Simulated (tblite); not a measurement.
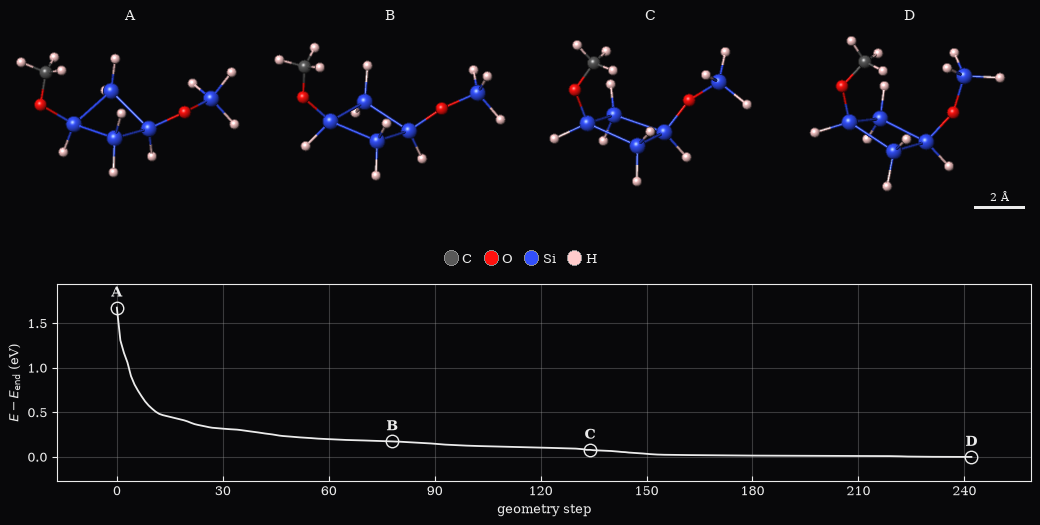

Frames of a relaxation of CH$_{12}$O$_{2}$Si$_{5}$, marked on the history of the run. Style: ball-and-stick. Shown at a tilt.

Level of theory: tblite, GFN2-xTB geometry optimisation, gas phase. 

Question: Describe the path.

Answer: The largest move after the best rigid fit is that of an H atom, 3.03 Å. By element the largest moves are H 3.03 Å, Si 1.68 Å, C 1.63 Å, O 1.15 Å. Near-neighbour distances that change, for instance: Si–Si 2.863 → 3.175 Å, Si–Si 3.068 → 3.371 Å, Si–Si 2.241 → 2.377 Å, Si–Si 2.259 → 2.364 Å. Among the angles between lasting bonds that change: Si–O–Si 114.5° → 154.5°, O–Si–H 116.5° → 98.4°, O–Si–H 110.8° → 93.5°. Groups turn about O–Si by about 115°, O–Si by about 105°, O–Si by about 25°. After 242 geometry steps the energy has fallen by 1.676 eV. Cost: 6.5 s on 1 thread of Intel(R) Xeon(R) Processor @ 2.70GHz (shared host). From step 0 to 78: an H atom moves most (1.55 Å), energy −1.501 eV. From step 78 to 134: an H atom moves most (1.84 Å), energy −0.095 eV. From step 134 to 242: an H atom moves most (1.28 Å), energy −0.080 eV.

```tsv
step	E − E(0), eV
0	0.0000
1	-0.3674
2	-0.5067
3	-0.6150
4	-0.7678
5	-0.8627
6	-0.9329
7	-0.9949
8	-1.0525
9	-1.0983
10	-1.1351
22	-1.3073
34	-1.3694
47	-1.4409
59	-1.4746
71	-1.4924
83	-1.5108
95	-1.5423
108	-1.5584
120	-1.5707
132	-1.5892
144	-1.6223
157	-1.6530
169	-1.6577
181	-1.6609
193	-1.6623
205	-1.6638
218	-1.6662
230	-1.6743
242	-1.6760
```
